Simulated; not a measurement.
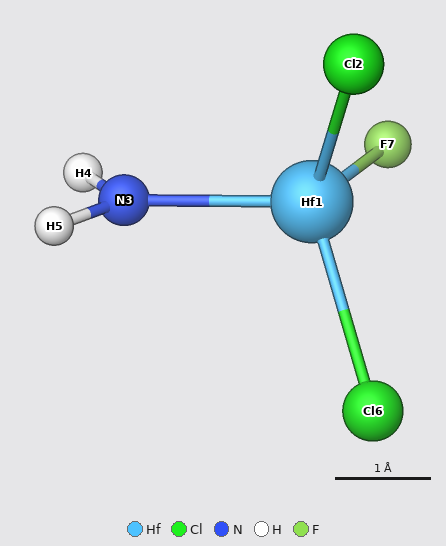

**Figure 1.** The structure as given in the input (ball-and-stick view, seen at a tilt; atoms are numbered from 1 in the order of the input). Sticks mark near contacts. Bond lengths as drawn: Cl–Hf 2.37 Å, F–Hf 1.91 Å, Hf–N 2.01 Å and H–N 1.02 Å.

Molecular dynamics of HfNH2Cl2F (part 1 of 3)

System: HfNH2Cl2F.
Method: RKS B3LYP-D4/def2-SVP.

It belongs to a series of runs on one base structure; here: dynamics from the start. Figures and captions count atoms from 1; the log counts them from 0 in places.

## Log
```
Engine: dft, aarch64-unknown-linux-gnu
Functional definition: B3LYP
  parameter a0 = 0.2
  parameter ax = 0.72
  parameter ac = 0.81
  exchange = (1 - a0 - ax)*slater_x + ax*b88_x + a0*exact_x
  correlation = (1 - ac)*vwn_rpa_c + ac*lyp_c
1092 factors; integrals over basis functions are off by at most 2.6e-4 eV
mean field evaluation 1: about -30579.8937 eV, gradient 7.0e1 eV
mean field evaluation 2: about -30527.3093 eV, gradient 1.7e2 eV
mean field evaluation 4: about -30589.4573 eV, gradient 7.7e0 eV
mean field evaluation 8: about -30589.6233 eV, gradient 5.3e-1 eV
mean field evaluation 16: about -30589.6241 eV, gradient 6.4e-5 eV
mean field -30589.62407053 eV, -1124.1479502002 hartree, gradient 6.4e-5 eV, S^2 0.000000; 0 other end points of the search recorded, 0 dependent functions left out
the calculation of the forces begins
reference -30589.62439489 eV, -1124.1479621200 hartree; 32, 32 occupied and 74, 74 virtual orbitals, 1092 factors
md step     0: t =     0.00 fs  T =   257.1 K  F+E_penalty+E_count = -30589.89333018 eV  E_kin = 0.232668 eV  (28 SCF iters)
these checks for a lower state are left out or cut short: starts, cluster_reference, orbital_swaps, neighbouring_geometries, increment
1092 factors; integrals over basis functions are off by at most 2.6e-4 eV
mean field -30589.62371792 eV, -1124.1479372419 hartree, gradient 1.0e-5 eV, S^2 0.000000; 0 other end points of the search recorded, 0 dependent functions left out
the calculation of the forces begins
reference -30589.62404232 eV, -1124.1479491633 hartree; 32, 32 occupied and 74, 74 virtual orbitals, 1092 factors
md step     1: t =     0.50 fs  T =   265.7 K  F+E_penalty+E_count = -30589.89287865 eV  E_kin = 0.240405 eV  (33 SCF iters, 3 dispersion substeps)
[... from here on the SCF iterations and repeated set-up lines of each step are left out, up to the last step ...]
md step     2: t =     1.00 fs  T =   281.7 K  F+E_penalty+E_count = -30589.89160509 eV  E_kin = 0.254901 eV  (33 SCF iters, 3 dispersion substeps)
md step     3: t =     1.50 fs  T =   292.7 K  F+E_penalty+E_count = -30589.88942611 eV  E_kin = 0.264815 eV  (33 SCF iters, 3 dispersion substeps)
md step     4: t =     2.00 fs  T =   280.2 K  F+E_penalty+E_count = -30589.88607437 eV  E_kin = 0.253511 eV  (32 SCF iters, 3 dispersion substeps)
md step     5: t =     2.50 fs  T =   261.6 K  F+E_penalty+E_count = -30589.88217218 eV  E_kin = 0.236696 eV  (33 SCF iters, 3 dispersion substeps)
md step     6: t =     3.00 fs  T =   240.9 K  F+E_penalty+E_count = -30589.87818168 eV  E_kin = 0.217951 eV  (33 SCF iters, 3 dispersion substeps)
md step     7: t =     3.50 fs  T =   250.6 K  F+E_penalty+E_count = -30589.87467174 eV  E_kin = 0.226704 eV  (34 SCF iters, 3 dispersion substeps)
md step     8: t =     4.00 fs  T =   257.8 K  F+E_penalty+E_count = -30589.87168219 eV  E_kin = 0.233242 eV  (33 SCF iters, 3 dispersion substeps)
md step     9: t =     4.50 fs  T =   252.4 K  F+E_penalty+E_count = -30589.86845223 eV  E_kin = 0.228361 eV  (33 SCF iters, 3 dispersion substeps)
md step    10: t =     5.00 fs  T =   231.3 K  F+E_penalty+E_count = -30589.86520637 eV  E_kin = 0.209310 eV  (32 SCF iters, 3 dispersion substeps)
md step    11: t =     5.50 fs  T =   235.4 K  F+E_penalty+E_count = -30589.86118282 eV  E_kin = 0.212987 eV  (33 SCF iters, 3 dispersion substeps)
md step    12: t =     6.00 fs  T =   241.9 K  F+E_penalty+E_count = -30589.85533536 eV  E_kin = 0.218870 eV  (34 SCF iters, 3 dispersion substeps)
md step    13: t =     6.50 fs  T =   237.9 K  F+E_penalty+E_count = -30589.84804867 eV  E_kin = 0.215263 eV  (34 SCF iters, 3 dispersion substeps)
md step    14: t =     7.00 fs  T =   225.3 K  F+E_penalty+E_count = -30589.83978756 eV  E_kin = 0.203877 eV  (33 SCF iters, 3 dispersion substeps)
md step    15: t =     7.50 fs  T =   229.4 K  F+E_penalty+E_count = -30589.83103546 eV  E_kin = 0.207554 eV  (33 SCF iters, 3 dispersion substeps)
md step    16: t =     8.00 fs  T =   204.1 K  F+E_penalty+E_count = -30589.82256816 eV  E_kin = 0.184708 eV  (31 SCF iters, 3 dispersion substeps)
md step    17: t =     8.50 fs  T =   193.3 K  F+E_penalty+E_count = -30589.81519514 eV  E_kin = 0.174892 eV  (30 SCF iters, 3 dispersion substeps)
md step    18: t =     9.00 fs  T =   216.5 K  F+E_penalty+E_count = -30589.81003890 eV  E_kin = 0.195897 eV  (33 SCF iters, 3 dispersion substeps)
md step    19: t =     9.50 fs  T =   221.1 K  F+E_penalty+E_count = -30589.80604796 eV  E_kin = 0.200039 eV  (32 SCF iters, 3 dispersion substeps)
md step    20: t =    10.00 fs  T =   217.9 K  F+E_penalty+E_count = -30589.80196473 eV  E_kin = 0.197117 eV  (32 SCF iters, 3 dispersion substeps)
md step    21: t =    10.50 fs  T =   203.3 K  F+E_penalty+E_count = -30589.79745017 eV  E_kin = 0.183971 eV  (33 SCF iters, 3 dispersion substeps)
md step    22: t =    11.00 fs  T =   211.0 K  F+E_penalty+E_count = -30589.79145834 eV  E_kin = 0.190926 eV  (33 SCF iters, 3 dispersion substeps)
md step    23: t =    11.50 fs  T =   204.0 K  F+E_penalty+E_count = -30589.78361440 eV  E_kin = 0.184624 eV  (33 SCF iters, 3 dispersion substeps)
md step    24: t =    12.00 fs  T =   215.0 K  F+E_penalty+E_count = -30589.77489656 eV  E_kin = 0.194557 eV  (33 SCF iters, 3 dispersion substeps)
md step    25: t =    12.50 fs  T =   211.9 K  F+E_penalty+E_count = -30589.76638967 eV  E_kin = 0.191726 eV  (33 SCF iters, 3 dispersion substeps)
md step    26: t =    13.00 fs  T =   209.9 K  F+E_penalty+E_count = -30589.75953515 eV  E_kin = 0.189950 eV  (33 SCF iters, 3 dispersion substeps)
md step    27: t =    13.50 fs  T =   209.4 K  F+E_penalty+E_count = -30589.75547075 eV  E_kin = 0.189474 eV  (33 SCF iters, 3 dispersion substeps)
md step    28: t =    14.00 fs  T =   201.9 K  F+E_penalty+E_count = -30589.75345413 eV  E_kin = 0.182713 eV  (32 SCF iters, 3 dispersion substeps)
md step    29: t =    14.50 fs  T =   200.5 K  F+E_penalty+E_count = -30589.75294313 eV  E_kin = 0.181402 eV  (33 SCF iters, 3 dispersion substeps)
md step    30: t =    15.00 fs  T =   221.6 K  F+E_penalty+E_count = -30589.75294331 eV  E_kin = 0.200529 eV  (33 SCF iters, 3 dispersion substeps)
md step    31: t =    15.50 fs  T =   234.8 K  F+E_penalty+E_count = -30589.75174880 eV  E_kin = 0.212480 eV  (34 SCF iters, 3 dispersion substeps)
md step    32: t =    16.00 fs  T =   225.9 K  F+E_penalty+E_count = -30589.74884517 eV  E_kin = 0.204417 eV  (34 SCF iters, 3 dispersion substeps)
md step    33: t =    16.50 fs  T =   232.0 K  F+E_penalty+E_count = -30589.74544493 eV  E_kin = 0.209900 eV  (34 SCF iters, 3 dispersion substeps)
md step    34: t =    17.00 fs  T =   220.6 K  F+E_penalty+E_count = -30589.74197471 eV  E_kin = 0.199608 eV  (33 SCF iters, 3 dispersion substeps)
md step    35: t =    17.50 fs  T =   232.8 K  F+E_penalty+E_count = -30589.73901296 eV  E_kin = 0.210630 eV  (34 SCF iters, 3 dispersion substeps)
md step    36: t =    18.00 fs  T =   237.8 K  F+E_penalty+E_count = -30589.73790465 eV  E_kin = 0.215187 eV  (30 SCF iters, 3 dispersion substeps)
md step    37: t =    18.50 fs  T =   229.2 K  F+E_penalty+E_count = -30589.73891193 eV  E_kin = 0.207413 eV  (34 SCF iters, 3 dispersion substeps)
md step    38: t =    19.00 fs  T =   221.9 K  F+E_penalty+E_count = -30589.74196141 eV  E_kin = 0.200741 eV  (34 SCF iters, 3 dispersion substeps)
md step    39: t =    19.50 fs  T =   233.6 K  F+E_penalty+E_count = -30589.74615843 eV  E_kin = 0.211322 eV  (34 SCF iters, 3 dispersion substeps)
md step    40: t =    20.00 fs  T =   250.9 K  F+E_penalty+E_count = -30589.74976251 eV  E_kin = 0.226997 eV  (34 SCF iters, 3 dispersion substeps)
md step    41: t =    20.50 fs  T =   253.0 K  F+E_penalty+E_count = -30589.75173803 eV  E_kin = 0.228890 eV  (34 SCF iters, 3 dispersion substeps)
md step    42: t =    21.00 fs  T =   238.1 K  F+E_penalty+E_count = -30589.75108388 eV  E_kin = 0.215445 eV  (34 SCF iters, 3 dispersion substeps)
md step    43: t =    21.50 fs  T =   239.4 K  F+E_penalty+E_count = -30589.74822126 eV  E_kin = 0.216602 eV  (34 SCF iters, 3 dispersion substeps)
md step    44: t =    22.00 fs  T =   234.6 K  F+E_penalty+E_count = -30589.74512635 eV  E_kin = 0.212279 eV  (34 SCF iters, 3 dispersion substeps)
md step    45: t =    22.50 fs  T =   237.2 K  F+E_penalty+E_count = -30589.74318010 eV  E_kin = 0.214615 eV  (34 SCF iters, 3 dispersion substeps)
md step    46: t =    23.00 fs  T =   228.2 K  F+E_penalty+E_count = -30589.74313116 eV  E_kin = 0.206455 eV  (34 SCF iters, 3 dispersion substeps)
md step    47: t =    23.50 fs  T =   240.0 K  F+E_penalty+E_count = -30589.74768703 eV  E_kin = 0.217127 eV  (34 SCF iters, 3 dispersion substeps)
md step    48: t =    24.00 fs  T =   279.2 K  F+E_penalty+E_count = -30589.75630549 eV  E_kin = 0.252624 eV  (34 SCF iters, 3 dispersion substeps)
md step    49: t =    24.50 fs  T =   288.6 K  F+E_penalty+E_count = -30589.76463838 eV  E_kin = 0.261100 eV  (34 SCF iters, 3 dispersion substeps)
md step    50: t =    25.00 fs  T =   299.8 K  F+E_penalty+E_count = -30589.76991968 eV  E_kin = 0.271230 eV  (34 SCF iters, 3 dispersion substeps)
md step    51: t =    25.50 fs  T =   290.3 K  F+E_penalty+E_count = -30589.77189674 eV  E_kin = 0.262684 eV  (34 SCF iters, 3 dispersion substeps)
md step    52: t =    26.00 fs  T =   275.3 K  F+E_penalty+E_count = -30589.77139628 eV  E_kin = 0.249109 eV  (34 SCF iters, 3 dispersion substeps)
md step    53: t =    26.50 fs  T =   275.4 K  F+E_penalty+E_count = -30589.76931241 eV  E_kin = 0.249209 eV  (34 SCF iters, 3 dispersion substeps)
md step    54: t =    27.00 fs  T =   284.8 K  F+E_penalty+E_count = -30589.76797971 eV  E_kin = 0.257738 eV  (30 SCF iters, 3 dispersion substeps)
md step    55: t =    27.50 fs  T =   281.7 K  F+E_penalty+E_count = -30589.76951248 eV  E_kin = 0.254888 eV  (33 SCF iters, 3 dispersion substeps)
md step    56: t =    28.00 fs  T =   266.7 K  F+E_penalty+E_count = -30589.77400524 eV  E_kin = 0.241285 eV  (33 SCF iters, 3 dispersion substeps)
md step    57: t =    28.50 fs  T =   285.1 K  F+E_penalty+E_count = -30589.78060458 eV  E_kin = 0.257928 eV  (32 SCF iters, 3 dispersion substeps)
md step    58: t =    29.00 fs  T =   306.5 K  F+E_penalty+E_count = -30589.78747761 eV  E_kin = 0.277311 eV  (33 SCF iters, 3 dispersion substeps)
md step    59: t =    29.50 fs  T =   308.5 K  F+E_penalty+E_count = -30589.79266245 eV  E_kin = 0.279126 eV  (33 SCF iters, 3 dispersion substeps)
md step    60: t =    30.00 fs  T =   327.6 K  F+E_penalty+E_count = -30589.79481244 eV  E_kin = 0.296382 eV  (33 SCF iters, 3 dispersion substeps)
md step    61: t =    30.50 fs  T =   336.2 K  F+E_penalty+E_count = -30589.79310893 eV  E_kin = 0.304165 eV  (33 SCF iters, 3 dispersion substeps)
md step    62: t =    31.00 fs  T =   353.9 K  F+E_penalty+E_count = -30589.78769805 eV  E_kin = 0.320176 eV  (33 SCF iters, 3 dispersion substeps)
md step    63: t =    31.50 fs  T =   354.9 K  F+E_penalty+E_count = -30589.78109095 eV  E_kin = 0.321124 eV  (32 SCF iters, 3 dispersion substeps)
md step    64: t =    32.00 fs  T =   372.4 K  F+E_penalty+E_count = -30589.77679929 eV  E_kin = 0.336976 eV  (33 SCF iters, 3 dispersion substeps)
md step    65: t =    32.50 fs  T =   365.5 K  F+E_penalty+E_count = -30589.77706236 eV  E_kin = 0.330746 eV  (33 SCF iters, 3 dispersion substeps)
md step    66: t =    33.00 fs  T =   353.5 K  F+E_penalty+E_count = -30589.78158868 eV  E_kin = 0.319862 eV  (33 SCF iters, 3 dispersion substeps)
md step    67: t =    33.50 fs  T =   364.3 K  F+E_penalty+E_count = -30589.78780533 eV  E_kin = 0.329597 eV  (33 SCF iters, 3 dispersion substeps)
md step    68: t =    34.00 fs  T =   399.8 K  F+E_penalty+E_count = -30589.79164408 eV  E_kin = 0.361764 eV  (34 SCF iters, 3 dispersion substeps)
md step    69: t =    34.50 fs  T =   390.7 K  F+E_penalty+E_count = -30589.79022984 eV  E_kin = 0.353552 eV  (34 SCF iters, 3 dispersion substeps)
md step    70: t =    35.00 fs  T =   391.9 K  F+E_penalty+E_count = -30589.78325779 eV  E_kin = 0.354640 eV  (33 SCF iters, 3 dispersion substeps)
md step    71: t =    35.50 fs  T =   366.9 K  F+E_penalty+E_count = -30589.77235201 eV  E_kin = 0.331984 eV  (34 SCF iters, 3 dispersion substeps)
md step    72: t =    36.00 fs  T =   346.5 K  F+E_penalty+E_count = -30589.76174373 eV  E_kin = 0.313548 eV  (33 SCF iters, 3 dispersion substeps)
md step    73: t =    36.50 fs  T =   342.3 K  F+E_penalty+E_count = -30589.75363189 eV  E_kin = 0.309751 eV  (30 SCF iters, 3 dispersion substeps)
md step    74: t =    37.00 fs  T =   335.9 K  F+E_penalty+E_count = -30589.75103442 eV  E_kin = 0.303938 eV  (32 SCF iters, 3 dispersion substeps)
md step    75: t =    37.50 fs  T =   370.9 K  F+E_penalty+E_count = -30589.75396297 eV  E_kin = 0.335636 eV  (33 SCF iters, 3 dispersion substeps)
md step    76: t =    38.00 fs  T =   363.8 K  F+E_penalty+E_count = -30589.75927619 eV  E_kin = 0.329180 eV  (33 SCF iters, 3 dispersion substeps)
md step    77: t =    38.50 fs  T =   375.2 K  F+E_penalty+E_count = -30589.76556898 eV  E_kin = 0.339498 eV  (33 SCF iters, 3 dispersion substeps)
md step    78: t =    39.00 fs  T =   358.2 K  F+E_penalty+E_count = -30589.76942367 eV  E_kin = 0.324110 eV  (33 SCF iters, 3 dispersion substeps)
md step    79: t =    39.50 fs  T =   343.5 K  F+E_penalty+E_count = -30589.76732617 eV  E_kin = 0.310849 eV  (32 SCF iters, 3 dispersion substeps)
md step    80: t =    40.00 fs  T =   332.0 K  F+E_penalty+E_count = -30589.75692726 eV  E_kin = 0.300411 eV  (34 SCF iters, 3 dispersion substeps)
md step    81: t =    40.50 fs  T =   337.1 K  F+E_penalty+E_count = -30589.73841602 eV  E_kin = 0.304976 eV  (34 SCF iters, 3 dispersion substeps)
md step    82: t =    41.00 fs  T =   320.6 K  F+E_penalty+E_count = -30589.71658902 eV  E_kin = 0.290056 eV  (34 SCF iters, 3 dispersion substeps)
md step    83: t =    41.50 fs  T =   291.6 K  F+E_penalty+E_count = -30589.69958439 eV  E_kin = 0.263818 eV  (33 SCF iters, 3 dispersion substeps)
md step    84: t =    42.00 fs  T =   288.9 K  F+E_penalty+E_count = -30589.69157636 eV  E_kin = 0.261391 eV  (33 SCF iters, 3 dispersion substeps)
md step    85: t =    42.50 fs  T =   287.5 K  F+E_penalty+E_count = -30589.69259946 eV  E_kin = 0.260171 eV  (34 SCF iters, 3 dispersion substeps)
md step    86: t =    43.00 fs  T =   316.2 K  F+E_penalty+E_count = -30589.69989785 eV  E_kin = 0.286089 eV  (34 SCF iters, 3 dispersion substeps)
md step    87: t =    43.50 fs  T =   315.3 K  F+E_penalty+E_count = -30589.70666333 eV  E_kin = 0.285267 eV  (34 SCF iters, 3 dispersion substeps)
md step    88: t =    44.00 fs  T =   318.9 K  F+E_penalty+E_count = -30589.70684960 eV  E_kin = 0.288557 eV  (34 SCF iters, 3 dispersion substeps)
md step    89: t =    44.50 fs  T =   313.8 K  F+E_penalty+E_count = -30589.69993914 eV  E_kin = 0.283954 eV  (34 SCF iters, 3 dispersion substeps)
md step    90: t =    45.00 fs  T =   298.7 K  F+E_penalty+E_count = -30589.69038298 eV  E_kin = 0.270273 eV  (34 SCF iters, 3 dispersion substeps)
md step    91: t =    45.50 fs  T =   301.5 K  F+E_penalty+E_count = -30589.68267455 eV  E_kin = 0.272833 eV  (30 SCF iters, 3 dispersion substeps)
md step    92: t =    46.00 fs  T =   270.3 K  F+E_penalty+E_count = -30589.68089548 eV  E_kin = 0.244567 eV  (34 SCF iters, 3 dispersion substeps)
md step    93: t =    46.50 fs  T =   293.3 K  F+E_penalty+E_count = -30589.68522330 eV  E_kin = 0.265375 eV  (33 SCF iters, 3 dispersion substeps)
md step    94: t =    47.00 fs  T =   304.4 K  F+E_penalty+E_count = -30589.69420671 eV  E_kin = 0.275406 eV  (34 SCF iters, 3 dispersion substeps)
md step    95: t =    47.50 fs  T =   327.2 K  F+E_penalty+E_count = -30589.70671490 eV  E_kin = 0.296076 eV  (34 SCF iters, 3 dispersion substeps)
md step    96: t =    48.00 fs  T =   387.0 K  F+E_penalty+E_count = -30589.71893574 eV  E_kin = 0.350185 eV  (34 SCF iters, 3 dispersion substeps)
md step    97: t =    48.50 fs  T =   373.9 K  F+E_penalty+E_count = -30589.72504427 eV  E_kin = 0.338336 eV  (34 SCF iters, 3 dispersion substeps)
md step    98: t =    49.00 fs  T =   351.0 K  F+E_penalty+E_count = -30589.72149746 eV  E_kin = 0.317594 eV  (34 SCF iters, 3 dispersion substeps)
md step    99: t =    49.50 fs  T =   354.8 K  F+E_penalty+E_count = -30589.70982800 eV  E_kin = 0.321059 eV  (34 SCF iters, 3 dispersion substeps)
```

Timing: the B3LYP-D4/def2-SVP dynamics run behind this (7 atoms in its input) took 9.9 min (wall time) on 2 threads of Arm Neoverse V1, with a peak memory of 0.25 GiB. Command: `dft run input.yaml --threads 2 --pin off --max-ram 3072MiB --backend cpu --events-out ev --progress --plain --runs-dir out`. The host was shared, so the time is rough. The program was a development build.
